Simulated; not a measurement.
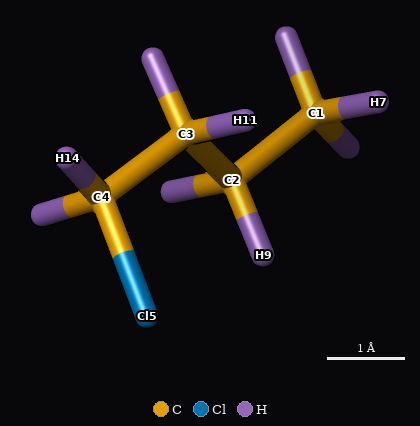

**Figure 1.** The input geometry (stick view, seen at a tilt; atoms are numbered from 1 in the order of the input).

**Single-point calculation, with input and output: C$_{4}$H$_{9}$Cl**

- system: C$_{4}$H$_{9}$Cl
- method: PBE0/6-31G*, RKS

The geometry comes from this level: PBE0-D4/def2-TZVP.

**Input file**
```yaml
crystal:
  periodic: [false, false, false]
  atoms:
    - {symbol: C, position_ang: [-1.524400, 0.759500, 0.972100]}
    - {symbol: C, position_ang: [-0.619100, 0.408500, -0.195200]}
    - {symbol: C, position_ang: [0.553200, -0.463500, 0.220100]}
    - {symbol: C, position_ang: [1.473800, -0.851500, -0.912800]}
    - {symbol: Cl, position_ang: [2.323200, 0.561500, -1.610000]}
    - {symbol: H, position_ang: [-1.939800, -0.138700, 1.438100]}
    - {symbol: H, position_ang: [-0.976300, 1.307300, 1.743600]}
    - {symbol: H, position_ang: [-2.360800, 1.385100, 0.653500]}
    - {symbol: H, position_ang: [-0.238300, 1.323100, -0.658700]}
    - {symbol: H, position_ang: [-1.195700, -0.111200, -0.969500]}
    - {symbol: H, position_ang: [1.135500, 0.036600, 1.001100]}
    - {symbol: H, position_ang: [0.177600, -1.396000, 0.661200]}
    - {symbol: H, position_ang: [0.925600, -1.313600, -1.734800]}
    - {symbol: H, position_ang: [2.252500, -1.536300, -0.579900]}
basis:
  gaussian:
    orbitals: 6-31G_st_-spherical.json
total_charge: 0
hamiltonian:
  xc: pbe0
accuracy: high
output:
  orbitals: {seedname: orbitals}
```

Command:
```bash
dft run input.yaml --threads 1 --pin off --max-ram 3480MiB --events-out events.jsonl --progress --plain --runs-dir runs
```

**The program's output**
```
Functional definition: PBE0
  name "PBE0"
  parameter a = 0.25
  parameter kappa = 0.804
  parameter beta = 0.06672455060314922
  exchange = (1 - a)*pbe_x(kappa = kappa, mu = beta*pi^2/3) + a*exact_x
  correlation = pbe_c(beta = beta)
2326 factors; integrals over basis functions are off by at most 4.0e-9 eV
mean field evaluation 1: about -16802.3477 eV, gradient 4.6e1 eV
mean field evaluation 2: about -16801.2544 eV, gradient 5.0e1 eV
mean field evaluation 4: about -16807.6314 eV, gradient 1.4e0 eV
mean field evaluation 8: about -16807.9896 eV, gradient 6.9e-2 eV
mean field evaluation 16: about -16807.9897 eV, gradient 1.3e-5 eV
mean field -16807.98968365 eV, -617.6822280095 hartree, gradient 3.1e-8 eV, S^2 0.000000; 0 other end points of the search recorded, 0 dependent functions left out
reference -16807.98968567 eV, -617.6822280838 hartree; 25, 25 occupied and 67, 67 virtual orbitals, 2326 factors
Total energy: -16807.98968567 eV, -617.6822280838 hartree
```

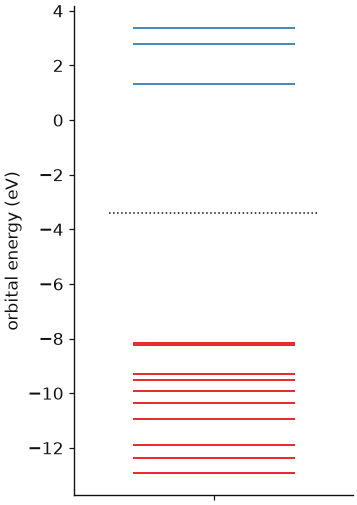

**Figure 2.** Orbital energies near the frontier; the dotted line parts filled from empty levels, and levels within 0.02 eV of each other stand side by side. Highest filled −8.15 eV, lowest empty 1.33 eV, 9.48 eV apart.

**Key numbers**

| quantity | value |
| --- | --- |
| outcome | converged |
| total energy | −617.682228 hartree |
| basis functions | 92 |
| SCF solution under orbital rotations | stable |
| HOMO | −8.15 eV |
| LUMO | 1.33 eV |
| hardware | 1 thread of Arm Neoverse N1, 24 GiB of memory available, shared host |
| wall time | 21 s |
| peak memory | 0.36 GiB |
